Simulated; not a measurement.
# Layer-resolved density of states of YI₃ monolayer

The density of states of YI₃ monolayer, projected onto the atoms of each layer (PBE-D3(BJ), 6 × 6 k-points in the plane). Symbols along the top name the layers, the dashed line is the valence edge. The brightest or darkest 1 % of values share one colour.

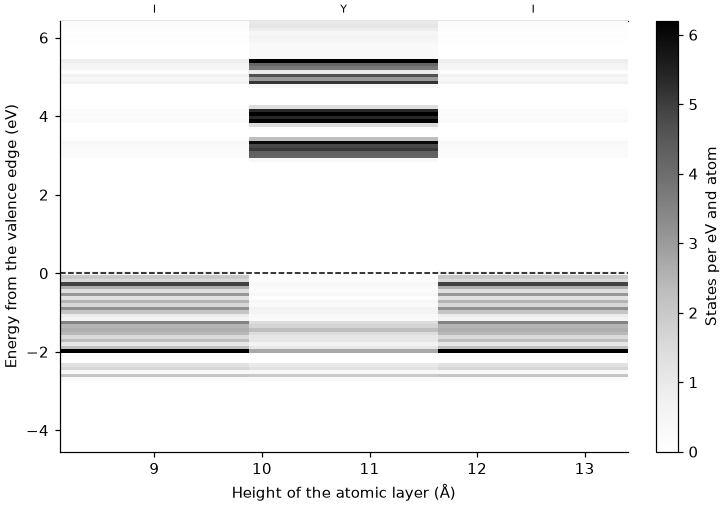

On this mesh of k-points the gap is 2.85 eV, and no layer has states in it. In the top 1 eV of the valence band the I layers at 9.0 and 12.5 Å have the most states per atom (2.23 per eV), in the lowest 1 eV of the conduction band the Y layer at 10.8 Å (2.63). Spin–orbit coupling is left out. The sheet is a model: the run doesn't tell whether it can be made.

Values given without a source come from calculations.

Cost of the run (SCF, bands and DOS, PBE-D3(BJ), YI3, 8 atoms, k-mesh 6×6×1, cutoff 420 eV): 52 s of wall time on 4 threads of Arm Neoverse V2, shared host.
